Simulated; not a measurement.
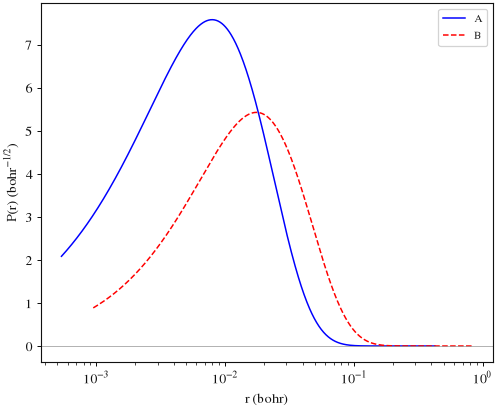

Two nuclei with the same 5 electrons, [He] 2s2 2p1, were computed: I⁴⁸⁺; Np⁸⁸⁺. The calculation used the in-house radial solver at this level: scalar-relativistic Kohn-Sham, LDA (Slater exchange, Perdew-Wang correlation), spin-unpolarised, spherical densities, point nucleus.

The plot shows P(r) = r R(r) of the 1s orbital in both runs (large components where relativistic).

> Which curve belongs to which run?

A is Np⁸⁸⁺ (⟨r⟩ = 0.0134 bohr, eigenvalue −131.0 keV); B is I⁴⁸⁺ (⟨r⟩ = 0.0271 bohr, eigenvalue −37.48 keV). The larger nuclear charge pulls the orbital in.

Timing: two timed runs behind this took 0.04 s of wall time each, on one thread (processor not recorded).
